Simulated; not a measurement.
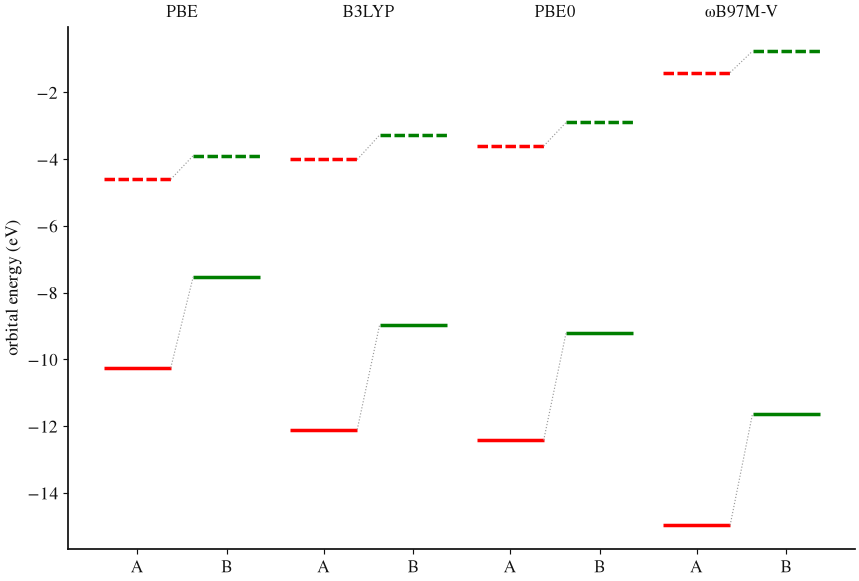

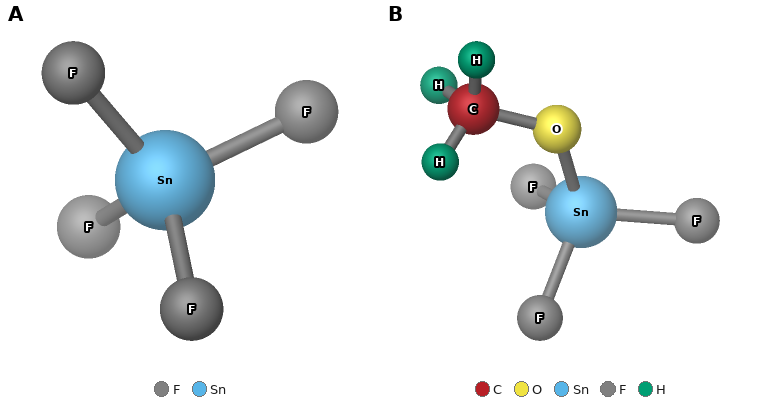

One change: A, SnF₄ (SMILES [F][Sn]([F])([F])[F]), becomes B, CH₃F₃OSn (SMILES C[O][Sn]([F])([F])[F]). F on Sn is replaced by CH₃O (bound through O). HOMO (solid) and LUMO (dashed) computed in def2-TZVPP at PBE0-D4/def2-TZVP geometries, both minima by their frequencies, gas phase.

> What does the change do to HOMO and LUMO?

PBE: the HOMO rises by 2.72 eV, the LUMO rises by 0.71 eV, and the separation goes from 5.65 to 3.63 eV. B3LYP: the HOMO rises by 3.13 eV, the LUMO rises by 0.73 eV, and the separation goes from 8.09 to 5.69 eV. PBE0: the HOMO rises by 3.22 eV, the LUMO rises by 0.71 eV, and the separation goes from 8.82 to 6.31 eV. ωB97M-V: the HOMO rises by 3.34 eV, the LUMO rises by 0.64 eV, and the separation goes from 13.56 to 10.87 eV.

> Do the functionals agree on the effect?

They agree on the direction for both levels; the HOMO shift lies between 2.72 and 3.34 eV and the LUMO shift between 0.64 and 0.73 eV, while the separations themselves differ by up to 7.9 eV between functionals.

Note: core potentials past krypton; spin-orbit coupling is left out, and with Sn it can shift these values.
